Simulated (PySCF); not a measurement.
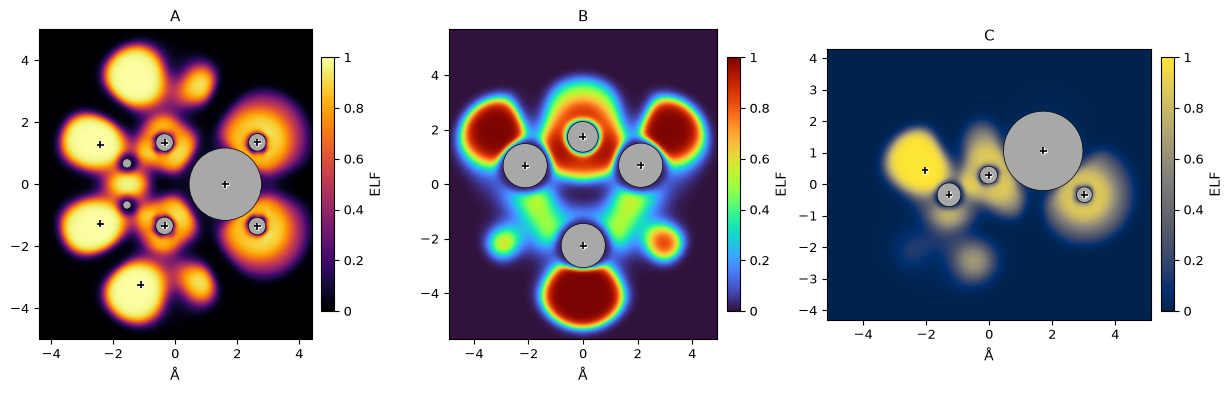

The electron localisation function of 3 systems, each on a plane through atoms (crosses mark nuclei in the plane; grey discs cover the cores).

Computed with wB97X-D/def2-SVPD, SCF density, gas phase in PySCF.

System 1: Al$_{3}$H$_{9}$S$_{3}$ ((H2Al-mu-SH)3), the plane of atoms Al1, S12 and Al9. Geometry: PBE0-D3(BJ)/def2-SVP.

```xyz
15

Al   -0.3037    1.3410   -1.9190
H    -1.7297    0.7850   -2.3215
H     0.5567    2.3790   -2.7556
S    -0.3906    2.1607    0.3152
Al   -1.3117    0.2602    1.3912
H    -1.9147   -0.7034    0.2829
H    -2.0727    0.7467    2.6948
S     0.8108   -0.5790    2.0301
Al    1.2386   -2.0056    0.1657
H     2.7733   -2.4013    0.2373
H     0.0258   -3.0110    0.0122
S     1.1506   -0.5021   -1.6543
H    -1.5456    2.8559    0.1969
H     0.3551   -1.5474    2.8584
H     2.3250    0.1452   -1.4902
```

System 2: Cl$_{2}$O$_{2}$W···C$_{4}$H$_{10}$O$_{2}$, the plane of atoms O4, W1 and O5. Geometry: PBE0-D3(BJ)/def2-SVP; core potentials replace the inner electrons of W.

```yaml
atoms:
  - { symbol: W, position_ang: [-1.3624, -1.3587, 0.0064] }
  - { symbol: Cl, position_ang: [-0.5886, -1.3211, 2.2302] }
  - { symbol: Cl, position_ang: [-1.3284, -0.5867, -2.2190] }
  - { symbol: O, position_ang: [-3.0174, -1.1586, 0.3287] }
  - { symbol: O, position_ang: [-1.1652, -3.0139, -0.3165] }
  - { symbol: O, position_ang: [0.9502, -0.8999, -0.2767] }
  - { symbol: C, position_ang: [1.6976, -1.5091, -1.3171] }
  - { symbol: C, position_ang: [1.3960, 0.3673, 0.1832] }
  - { symbol: C, position_ang: [0.3560, 1.4058, -0.1751] }
  - { symbol: O, position_ang: [-0.9106, 0.9576, 0.2830] }
  - { symbol: C, position_ang: [-1.5246, 1.7058, 1.3197] }
  - { symbol: H, position_ang: [2.7521, -1.5973, -1.0129] }
  - { symbol: H, position_ang: [1.6086, -0.9376, -2.2542] }
  - { symbol: H, position_ang: [1.2749, -2.5103, -1.4641] }
  - { symbol: H, position_ang: [1.5169, 0.2921, 1.2748] }
  - { symbol: H, position_ang: [2.3672, 0.6163, -0.2708] }
  - { symbol: H, position_ang: [0.6036, 2.3770, 0.2799] }
  - { symbol: H, position_ang: [0.2825, 1.5273, -1.2668] }
  - { symbol: H, position_ang: [-1.6228, 2.7576, 1.0096] }
  - { symbol: H, position_ang: [-0.9507, 1.6276, 2.2565] }
  - { symbol: H, position_ang: [-2.5215, 1.2747, 1.4714] }
```

System 3: C$_{3}$H$_{7}$F$_{3}$OZr (SMILES CC(C)[O][Zr]([F])([F])[F]), the plane of atoms O2, Zr1 and F14. Geometry: PBE0-D3(BJ)/def2-SVP; core potentials replace the inner electrons of Zr.

```yaml
atoms:
  - { symbol: Zr, position_ang: [-0.5956, -0.7324, -2.3782] }
  - { symbol: O, position_ang: [0.0371, -0.4414, -0.6163] }
  - { symbol: C, position_ang: [0.4886, -0.1430, 0.6823] }
  - { symbol: C, position_ang: [-0.6408, -0.3609, 1.6732] }
  - { symbol: C, position_ang: [1.0407, 1.2707, 0.7154] }
  - { symbol: H, position_ang: [1.3069, -0.8506, 0.9126] }
  - { symbol: H, position_ang: [-1.4715, 0.3321, 1.4660] }
  - { symbol: H, position_ang: [-0.2947, -0.1878, 2.7031] }
  - { symbol: H, position_ang: [-1.0223, -1.3902, 1.6058] }
  - { symbol: H, position_ang: [1.8513, 1.3891, -0.0185] }
  - { symbol: H, position_ang: [0.2469, 1.9969, 0.4788] }
  - { symbol: H, position_ang: [1.4405, 1.5093, 1.7123] }
  - { symbol: F, position_ang: [0.7246, -0.1453, -3.6254] }
  - { symbol: F, position_ang: [-2.1965, 0.2710, -2.6484] }
  - { symbol: F, position_ang: [-0.9480, -2.5938, -2.6187] }
```

Which map belongs to which system?

Panel A is system 2, Cl$_{2}$O$_{2}$W···C$_{4}$H$_{10}$O$_{2}$: the plane holds W, O and H. W1···O6 (2.37 Å): the ELF dips to about 0.10 between them. Panel B is system 1, Al$_{3}$H$_{9}$S$_{3}$: the plane holds Al and S. Al–S (2.36 Å): the ELF peaks at about 0.95 between the atoms; a polar covalent bond. Panel C is system 3, C$_{3}$H$_{7}$F$_{3}$OZr: the plane holds Zr, O, C, H and F. C–O (1.41 Å): the ELF peaks at about 0.90 between the atoms; a polar covalent bond.

Run times: 3 timed runs behind this (TDDFT wB97X-D/def2-SVPD; inputs of 15 to 21 atoms) took 81 s to 6.1 min of wall time each, on 1 to 2 threads of AMD EPYC 9R45 or Arm Neoverse V2. The hosts were shared with other jobs.
